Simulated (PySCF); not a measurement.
**Si₃N₃H₁₀O (charge +1): geometry relaxation (part 1 of 2)**

System: Si₃N₃H₁₀O, charge +1, SMILES [OH2+][SiH]1N[SiH2]N[SiH2]N1.
Method: PBE0-D3(BJ)/def2-SVP geometry optimisation, gas phase (PySCF 2.14.0).

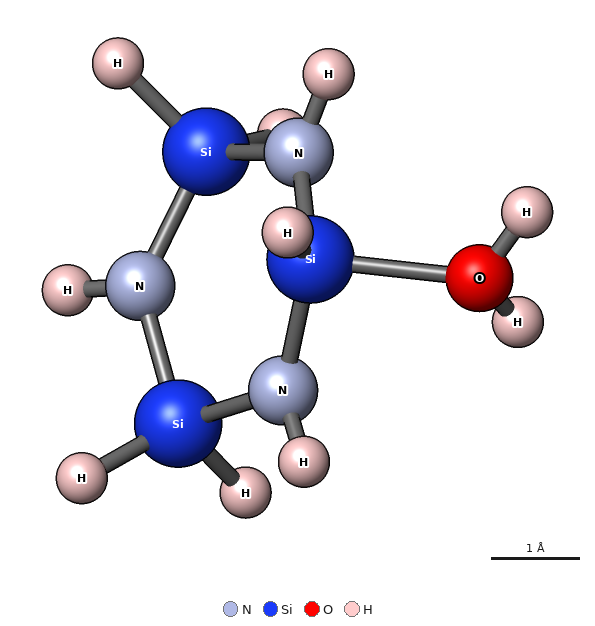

Figure 1. The input geometry (ball-and-stick view, seen at a tilt). Bond lengths as drawn: H–N 0.99 to 1.03 Å, H–O 0.97 Å, H–Si 1.42 to 1.45 Å, N–Si 1.68 to 1.81 Å and O–Si 1.96 Å.

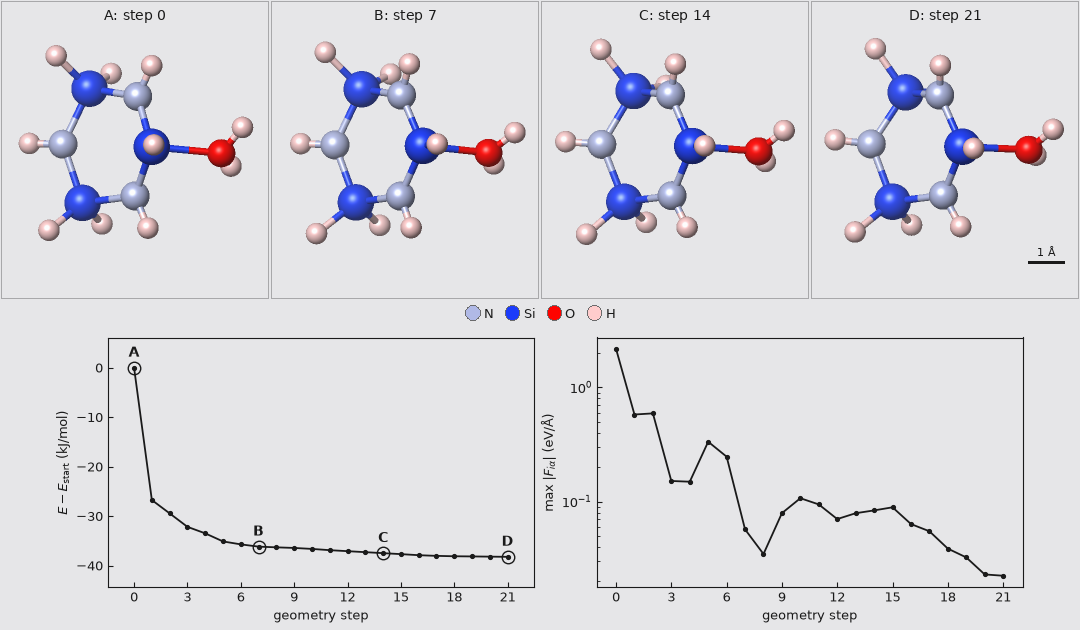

Figure 2. Frames of the relaxation (ball-and-stick view, seen at a tilt) above the curves, on which the letters mark them (steps are counted from 0).

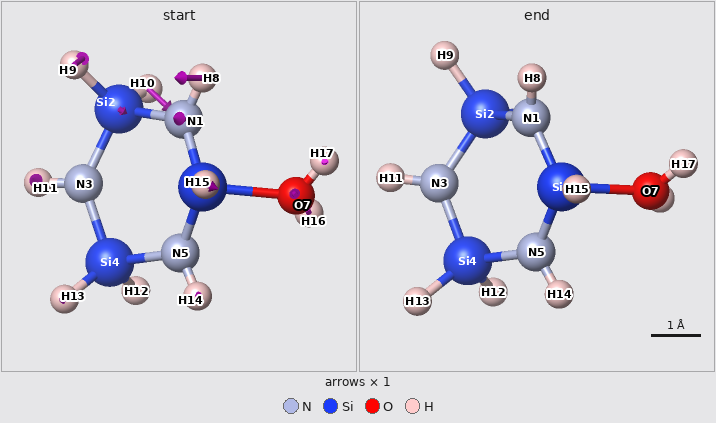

Figure 3. Before (left) and after (right) the relaxation, at one scale (ball-and-stick view, seen at a tilt). The pink arrows give the displacements, at true length. After 21 geometry steps the energy has fallen by 38.2 kJ/mol. The largest force component goes from 2.2 to 0.022 eV/Å. H8 moves most after the best rigid fit: 0.87 Å. Largest moves by element: H 0.87 Å, N 0.41 Å, O 0.27 Å, Si 0.21 Å. Among the contacts that change: Si4–H13 1.415 → 1.486 Å, Si6–O7 1.965 → 1.927 Å, Si2–H10 1.451 → 1.489 Å, N1–Si2 1.755 → 1.789 Å. Among the angles that change: Si2–N3–Si4 135.4° → 125.5°, H12–Si4–H13 117.4° → 110.7°, Si4–N3–H11 110.4° → 116.3°. (Atoms are counted from 1 in the order of the input.)

These pictures come from the run below.

## Input
```
{"job": {"xc": "PBE0", "basis": "def2-SVP", "d3": "d3bj", "grid": 2, "kind": "geom", "shake": 0.01}, "charge": 1, "multiplicity": 1}
N     -0.801932    -1.149955    -0.391636
Si     0.669660    -1.494788    -1.283162
N      1.847867    -0.467563    -0.570785
Si     1.824154     1.074995     0.221391
N      0.135071     1.148452     0.860253
Si    -0.970957    -0.113888     0.952754
O     -2.592629     0.920176     0.551543
H     -1.517084    -1.819322    -0.546304
H      1.029319    -2.873270    -0.989967
H      0.361223    -1.166283    -2.662743
H      2.800630    -0.738500    -0.789577
H      1.881876     2.217414    -0.675945
H      2.697473     1.076873     1.334769
H     -0.009254     1.927164     1.516409
H     -1.469172    -0.642845     2.211776
H     -2.467129     1.633762    -0.097148
H     -3.428629     0.467379     0.378459
```

The first line tells a small driver script what to run in PySCF; the rest is the geometry in Å.

Launch command:
```bash
OMP_NUM_THREADS=1 python <driver script> task.json out
```

## What the program printed
```
step   0  E = -1112.82267910  max force = 0.042210
step   1  E = -1112.83286345  max force = 0.011233
step   2  E = -1112.83388958  max force = 0.011493
step   3  E = -1112.83492659  max force = 0.002943
step   4  E = -1112.83542813  max force = 0.002899
step   5  E = -1112.83605073  max force = 0.006489
step   6  E = -1112.83627689  max force = 0.004801
step   7  E = -1112.83645100  max force = 0.001108
step   8  E = -1112.83650499  max force = 0.000675
step   9  E = -1112.83655204  max force = 0.001539
step  10  E = -1112.83662662  max force = 0.002079
step  11  E = -1112.83672326  max force = 0.001834
step  12  E = -1112.83679984  max force = 0.001365
step  13  E = -1112.83687690  max force = 0.001536
step  14  E = -1112.83695305  max force = 0.001625
step  15  E = -1112.83702765  max force = 0.001731
step  16  E = -1112.83710988  max force = 0.001235
step  17  E = -1112.83716165  max force = 0.001068
step  18  E = -1112.83719230  max force = 0.000753
step  19  E = -1112.83720516  max force = 0.000630
step  20  E = -1112.83722128  max force = 0.000447
step  21  E = -1112.83723604  max force = 0.000436
optimisation converged
```

## Trajectory as extended XYZ (Å, eV, eV/Å), 22 frames, from step=0 to step=21
```
17
Properties=species:S:1:pos:R:3:forces:R:3 step=0 energy=-30281.44749
N    -0.8019   -1.1500   -0.3916    0.1804   1.1216   1.1691
Si    0.6697   -1.4948   -1.2832   -0.0478   0.5128   0.4626
N     1.8479   -0.4676   -0.5708    0.6028   0.5047   0.1674
Si    1.8241    1.0750    0.2214   -2.1705  -0.7732  -0.8292
N     0.1351    1.1484    0.8602    0.2258   0.4135   0.5813
Si   -0.9710   -0.1139    0.9527    0.0677   0.1037  -1.3583
O    -2.5926    0.9202    0.5515    0.5854  -0.1694   0.2019
H    -1.5171   -1.8193   -0.5463   -0.9592  -0.9580  -0.1023
H     1.0293   -2.8733   -0.9900    0.2024  -0.6797  -0.2526
H     0.3612   -1.1663   -2.6627   -0.0047  -0.1328  -0.8216
H     2.8006   -0.7385   -0.7896    0.2521  -0.2610  -0.0154
H     1.8819    2.2174   -0.6760    0.3881   0.5942  -0.3039
H     2.6975    1.0769    1.3348    1.1456   0.1891   1.0286
H    -0.0092    1.9272    1.5164    0.0745  -0.2998  -0.1621
H    -1.4692   -0.6429    2.2118   -0.2472  -0.1194   0.3295
H    -2.4671    1.6338   -0.0972   -0.0125  -0.0364  -0.0477
H    -3.4286    0.4674    0.3785   -0.2828  -0.0098  -0.0474
17
Properties=species:S:1:pos:R:3:forces:R:3 step=1 energy=-30281.72462
N    -0.8260   -1.2095   -0.3396    0.1422   0.0834  -0.0159
Si    0.6712   -1.5037   -1.2588   -0.0102  -0.1273  -0.1897
N     1.8552   -0.4535   -0.5548   -0.1235   0.0607  -0.0213
Si    1.7439    1.0793    0.2490    0.1353   0.1240  -0.2375
N     0.1049    1.1486    0.9301    0.0456  -0.2309  -0.1462
Si   -1.0378   -0.0915    0.9015    0.2310  -0.3608   0.4304
O    -2.5127    0.9460    0.4663   -0.5776   0.3678  -0.3999
H    -1.5349   -1.9325   -0.4580    0.0498  -0.0131   0.0850
H     1.0688   -2.9274   -1.0974    0.0200   0.0075   0.0653
H     0.3848   -1.2681   -2.7020   -0.0235   0.1060   0.0248
H     2.8150   -0.7433   -0.7424   -0.0080  -0.0214   0.0652
H     1.9222    2.2693   -0.6304   -0.0798  -0.0298  -0.0374
H     2.7397    1.1469    1.3340    0.1490  -0.0032   0.2091
H    -0.0331    1.8883    1.6153    0.0023   0.0221   0.0909
H    -1.6145   -0.5853    2.1686   -0.0302  -0.0179  -0.0527
H    -2.3429    1.6421   -0.1950   -0.0009   0.0148   0.0265
H    -3.4128    0.5952    0.3323    0.0787   0.0182   0.1037
17
Properties=species:S:1:pos:R:3:forces:R:3 step=2 energy=-30281.75254
N    -0.7937   -1.2069   -0.3037   -0.2550  -0.1931   0.0518
Si    0.6806   -1.5014   -1.2606   -0.0187   0.0786   0.0061
N     1.8708   -0.4503   -0.5711    0.1041   0.0320  -0.0831
Si    1.7611    1.0764    0.2389   -0.0405  -0.0989  -0.0810
N     0.1224    1.0921    0.9342   -0.1785   0.1626   0.3129
Si   -1.0667   -0.1061    0.9415    0.5910  -0.0884  -0.2275
O    -2.5464    0.9710    0.4397   -0.1048   0.1061  -0.1628
H    -1.4924   -1.9389   -0.4213    0.0081  -0.0839   0.0276
H     1.0899   -2.9226   -1.1037   -0.0097   0.0083   0.0199
H     0.3576   -1.2427   -2.6919   -0.0191   0.0473   0.0168
H     2.8295   -0.7373   -0.7664   -0.0014  -0.0344   0.0403
H     1.8857    2.2734   -0.6392   -0.0409  -0.0077  -0.0087
H     2.7725    1.1563    1.3255   -0.0057   0.0072   0.0176
H    -0.0065    1.8362    1.6194    0.0327   0.0393   0.0470
H    -1.6698   -0.5929    2.1972   -0.0831   0.0437  -0.0706
H    -2.3540    1.6601   -0.2226   -0.0071  -0.0412   0.0327
H    -3.4496    0.6346    0.3029    0.0285   0.0227   0.0608
17
Properties=species:S:1:pos:R:3:forces:R:3 step=3 energy=-30281.78076
N    -0.8019   -1.2417   -0.2915   -0.0079  -0.0245   0.0547
Si    0.6685   -1.5031   -1.2623   -0.0207   0.0414  -0.0440
N     1.8539   -0.4398   -0.5796    0.0677   0.0353  -0.0429
Si    1.7595    1.0817    0.2434   -0.0141  -0.0101   0.0200
N     0.1298    1.1001    0.9648   -0.0363  -0.0067   0.1513
Si   -1.0388   -0.1159    0.9364    0.0775   0.0598  -0.0759
O    -2.5297    0.9804    0.4059    0.0877   0.0010  -0.0500
H    -1.4932   -1.9849   -0.3843    0.0242  -0.0200   0.0607
H     1.1012   -2.9176   -1.1093   -0.0049   0.0104  -0.0170
H     0.3223   -1.2283   -2.6849    0.0104   0.0174   0.0066
H     2.8117   -0.7278   -0.7773    0.0122  -0.0426   0.0362
H     1.8584    2.2819   -0.6327    0.0063  -0.0059  -0.0086
H     2.7862    1.1564    1.3247   -0.0708  -0.0037  -0.0942
H     0.0003    1.8347    1.6627    0.0020  -0.0669  -0.0303
H    -1.6677   -0.5915    2.1810   -0.0943   0.0411  -0.0186
H    -2.3329    1.6636   -0.2601   -0.0359  -0.0456   0.0338
H    -3.4364    0.6526    0.2819   -0.0032   0.0197   0.0179
17
Properties=species:S:1:pos:R:3:forces:R:3 step=4 energy=-30281.79441
N    -0.7937   -1.2623   -0.2623    0.0605  -0.0312   0.0287
Si    0.6612   -1.4975   -1.2643    0.0022   0.0288  -0.0257
N     1.8536   -0.4341   -0.5926    0.0060   0.0254  -0.0229
Si    1.7532    1.0806    0.2417   -0.0074   0.0183   0.0176
N     0.1353    1.0883    0.9943    0.0865  -0.0595   0.0595
Si   -1.0323   -0.1232    0.9498   -0.1491   0.0986  -0.0502
O    -2.5119    0.9865    0.3764    0.1246  -0.0535   0.0246
H    -1.4755   -2.0164   -0.3337    0.0254  -0.0158   0.0490
H     1.1101   -2.9080   -1.1314   -0.0125  -0.0057  -0.0341
H     0.2877   -1.2027   -2.6755    0.0041   0.0060  -0.0012
H     2.8108   -0.7241   -0.7922   -0.0113  -0.0212   0.0444
H     1.8263    2.2835   -0.6329    0.0042   0.0042  -0.0053
H     2.7946    1.1570    1.3043   -0.0349   0.0090  -0.0562
H     0.0069    1.8166    1.6975    0.0064  -0.0323  -0.0152
H    -1.7086   -0.5739    2.1784   -0.0499   0.0185  -0.0051
H    -2.3041    1.6587   -0.2947   -0.0280   0.0021  -0.0106
H    -3.4226    0.6718    0.2558   -0.0269   0.0082   0.0029
17
Properties=species:S:1:pos:R:3:forces:R:3 step=5 energy=-30281.81135
N    -0.7718   -1.3097   -0.1938    0.0954  -0.0433   0.0160
Si    0.6425   -1.4860   -1.2667    0.0126   0.0327   0.0331
N     1.8451   -0.4175   -0.6189   -0.0413  -0.0180  -0.0212
Si    1.7429    1.0824    0.2392   -0.0509   0.0192  -0.0091
N     0.1553    1.0500    1.0550    0.1521  -0.0731   0.0136
Si   -1.0298   -0.1374    0.9792   -0.3337   0.1316  -0.0867
O    -2.4681    0.9992    0.3101    0.1365  -0.0924   0.0870
H    -1.4255   -2.0911   -0.2176    0.0207  -0.0010   0.0173
H     1.1218   -2.8895   -1.1905   -0.0145  -0.0149  -0.0457
H     0.2017   -1.1504   -2.6486    0.0012  -0.0023  -0.0107
H     2.8002   -0.7119   -0.8193   -0.0022  -0.0086   0.0327
H     1.7517    2.2953   -0.6251    0.0080   0.0093  -0.0016
H     2.8184    1.1678    1.2585    0.0348   0.0214   0.0081
H     0.0336    1.7675    1.7685   -0.0058   0.0234   0.0006
H    -1.8027   -0.5318    2.1694    0.0341  -0.0213   0.0256
H    -2.2347    1.6464   -0.3742   -0.0107   0.0504  -0.0499
H    -3.3895    0.7177    0.1937   -0.0365  -0.0127  -0.0091
17
Properties=species:S:1:pos:R:3:forces:R:3 step=6 energy=-30281.81751
N    -0.7588   -1.3290   -0.1599    0.0539  -0.0445   0.0154
Si    0.6322   -1.4789   -1.2666    0.0078   0.0221   0.0308
N     1.8409   -0.4125   -0.6284   -0.0287  -0.0215  -0.0134
Si    1.7375    1.0819    0.2391   -0.0361   0.0147  -0.0146
N     0.1649    1.0319    1.0817    0.1094  -0.0552   0.0198
Si   -1.0361   -0.1391    0.9909   -0.2469   0.1144  -0.0927
O    -2.4478    1.0020    0.2797    0.0904  -0.0608   0.0526
H    -1.3959   -2.1241   -0.1618    0.0100  -0.0011   0.0026
H     1.1188   -2.8813   -1.2293   -0.0127  -0.0109  -0.0303
H     0.1599   -1.1218   -2.6330   -0.0014   0.0051  -0.0065
H     2.7953   -0.7110   -0.8258   -0.0041   0.0004   0.0272
H     1.7200    2.2986   -0.6207    0.0015   0.0042  -0.0012
H     2.8316    1.1758    1.2366    0.0363   0.0165   0.0210
H     0.0468    1.7485    1.7967   -0.0084   0.0272  -0.0093
H    -1.8396   -0.5125    2.1675    0.0475  -0.0271   0.0266
H    -2.2054    1.6394   -0.4113   -0.0024   0.0343  -0.0257
H    -3.3733    0.7331    0.1635   -0.0163  -0.0178  -0.0023
17
Properties=species:S:1:pos:R:3:forces:R:3 step=7 energy=-30281.82224
N    -0.7497   -1.3442   -0.1330    0.0019  -0.0216   0.0090
Si    0.6220   -1.4698   -1.2655   -0.0019  -0.0025  -0.0038
N     1.8386   -0.4122   -0.6304   -0.0015  -0.0166   0.0000
Si    1.7351    1.0804    0.2402    0.0009   0.0093  -0.0196
N     0.1733    1.0176    1.0984    0.0193  -0.0205   0.0269
Si   -1.0459   -0.1359    0.9950   -0.0570   0.0438  -0.0461
O    -2.4317    1.0009    0.2569    0.0098  -0.0056  -0.0058
H    -1.3716   -2.1509   -0.1181    0.0028  -0.0010  -0.0032
H     1.1055   -2.8739   -1.2717   -0.0038  -0.0011  -0.0048
H     0.1270   -1.0875   -2.6179   -0.0032   0.0180   0.0038
H     2.7923   -0.7172   -0.8194   -0.0029  -0.0025   0.0158
H     1.7003    2.2977   -0.6194   -0.0058  -0.0015  -0.0009
H     2.8435    1.1864    1.2222    0.0133   0.0016   0.0142
H     0.0557    1.7389    1.8090   -0.0131   0.0238  -0.0132
H    -1.8572   -0.4990    2.1698    0.0281  -0.0152   0.0124
H    -2.1866    1.6330   -0.4393    0.0055   0.0071   0.0086
H    -3.3596    0.7367    0.1419    0.0076  -0.0154   0.0067
17
Properties=species:S:1:pos:R:3:forces:R:3 step=8 energy=-30281.82371
N    -0.7480   -1.3463   -0.1280   -0.0191  -0.0073   0.0030
Si    0.6190   -1.4652   -1.2662   -0.0043  -0.0058  -0.0247
N     1.8402   -0.4173   -0.6255    0.0104  -0.0060   0.0131
Si    1.7364    1.0783    0.2407    0.0187   0.0090  -0.0154
N     0.1747    1.0176    1.0985   -0.0149  -0.0070   0.0123
Si   -1.0491   -0.1323    0.9931    0.0347  -0.0015  -0.0004
O    -2.4302    0.9972    0.2541   -0.0236   0.0161  -0.0196
H    -1.3662   -2.1556   -0.1101    0.0004  -0.0030   0.0015
H     1.0946   -2.8718   -1.2907    0.0012   0.0034   0.0028
H     0.1218   -1.0656   -2.6132   -0.0039   0.0175   0.0075
H     2.7935   -0.7277   -0.8067   -0.0008  -0.0055   0.0132
H     1.7019    2.2921   -0.6241   -0.0079  -0.0020   0.0011
H     2.8456    1.1901    1.2228   -0.0011  -0.0063   0.0012
H     0.0535    1.7459    1.8017   -0.0100   0.0125  -0.0160
H    -1.8511   -0.4979    2.1735    0.0053  -0.0047   0.0006
H    -2.1885    1.6315   -0.4419    0.0047  -0.0022   0.0153
H    -3.3571    0.7281    0.1406    0.0102  -0.0073   0.0043
```

The PBE0-D3(BJ)/def2-SVP geometry optimisation behind this (17 atoms in its input) took 6.8 min on one thread of Arm Neoverse V1, with a peak memory of 0.81 GiB. The host was shared, so the time is rough.
